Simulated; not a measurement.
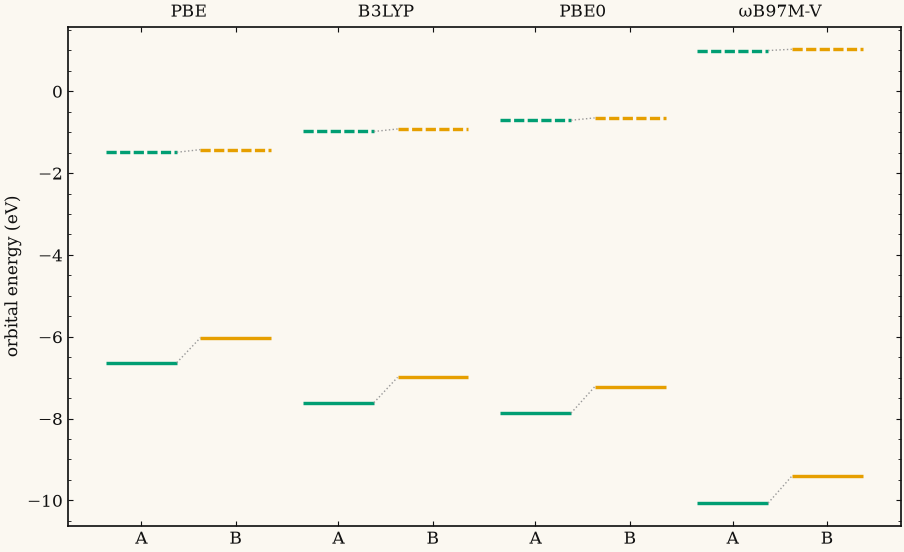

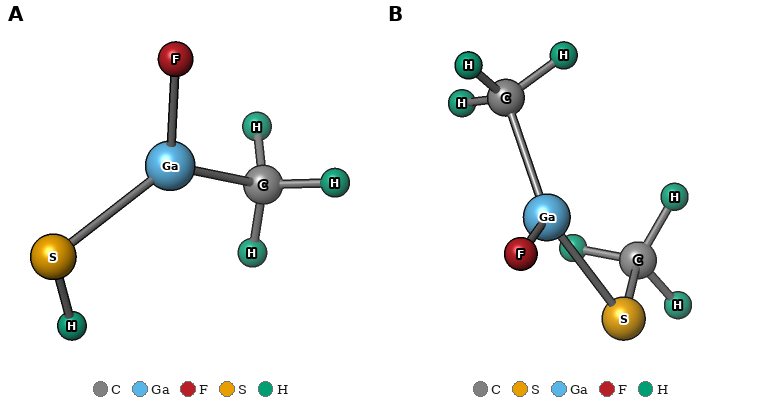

One change: A, CH₄FGaS (SMILES [CH3][Ga]([F])[SH]), becomes B, C₂H₆FGaS (SMILES C[S][Ga]([CH3])[F]). H on S is replaced by CH₃. HOMO (solid) and LUMO (dashed) computed in def2-TZVPP at PBE0-D4/def2-TZVP geometries, both minima by their frequencies, gas phase. Empty levels above zero depend strongly on the basis.

Q: What does the change do to HOMO and LUMO?

A: PBE: the HOMO rises by 0.61 eV, the LUMO rises by 0.07 eV, and the separation goes from 5.14 to 4.60 eV. B3LYP: the HOMO rises by 0.62 eV, the LUMO rises by 0.06 eV, and the separation goes from 6.63 to 6.07 eV. PBE0: the HOMO rises by 0.64 eV, the LUMO rises by 0.06 eV, and the separation goes from 7.16 to 6.57 eV. ωB97M-V: the HOMO rises by 0.66 eV, the LUMO rises by 0.03 eV, and the separation goes from 11.06 to 10.44 eV.

Q: Do the functionals agree on the effect?

A: They agree on the direction for both levels; the HOMO shift lies between 0.61 and 0.66 eV and the LUMO shift between 0.03 and 0.07 eV, while the separations themselves differ by up to 5.9 eV between functionals.

Known limits of this run: one conformer of each flexible molecule.
